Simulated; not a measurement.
# PaGe2 (AlB2 type): a single-point run

Wanted: a converged single-point run for PaGe2 (AlB2 type), and a check of what comes out. The structure is shown as the input types it.

Computed with an electronic-structure code (DFT PBEsol, scalar-relativistic, plane waves, PAW, unless a step's input says otherwise).

## Step 1: The system as given

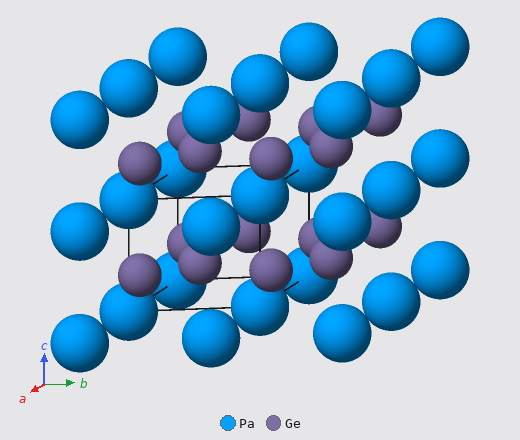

Start, viewed slightly off an axis; protactinium blue, germanium purple. 2×2×2 cells are drawn. Atoms on the faces are drawn again on the opposite ones.

As a file:

```xyz
3
Lattice="4.3084 0.0000 0.0000 -2.1542 3.7312 0.0000 0.0000 0.0000 3.7518" Properties=species:S:1:pos:R:3 pbc="T T T"
Pa    0.0000    0.0000    0.0000
Ge    0.0000    2.4874    1.8759
Ge    2.1542    1.2437    1.8759
```

## Step 2: Running it

input.yaml

```yaml
crystal:
  lattice:
    - [4.30838778507, -2.886767172282e-11, 0.0]
    - [-2.15419389251, 3.73117327124, 0.0]
    - [0.0, 0.0, 3.7517891248]
  atoms:
    - { symbol: Pa, position: [0.0, 0.0, 0.0], spin: 2.0 }
    - { symbol: Ge, position: [0.3333333333333, 0.6666666666667, 0.5] }
    - { symbol: Ge, position: [0.6666666666667, 0.3333333333333, 0.5] }
basis:
  ecutwfc: 420
  ecutrho_ratio: 4
kpoints:
  mp_grid: { grid: [1, 1, 1] }
hamiltonian:
  xc: pbesol
scf:
  occupations: { method: gaussian, width: 0.05 }
  max_iter: 80
output:
  forces: true
  stress: true
magnetization:
  spin_polarized: true
```

Run with:

```bash
> dft run input.yaml --threads 4 --pin off --max-ram 4096MiB --backend cpu --events-out ev --progress --plain --runs-dir out
```

Q: Will this input give a usable result? If not, why, and what should change?

The run converged and reported no error, with warnings (stability check not made, symmetry narrowed by open shell). Its log warns: «crystal.symmetry: left for the order of Pa's open 5f shell — unitary ops 24 → 1 (the run's iterations solve that shell at the Γ point alone ...»

Look at the input: kpoints.mp_grid.grid is [1, 1, 1]. Band dispersion is ignored when only one k-point is used.

Run again and compare: set kpoints.mp_grid.grid to [8, 8, 8].

The run behind this (3 atoms in its input) needed 0.83 s of wall time on 4 threads of Arm Neoverse V2. The host was shared, so the time is rough. The program was a development build.
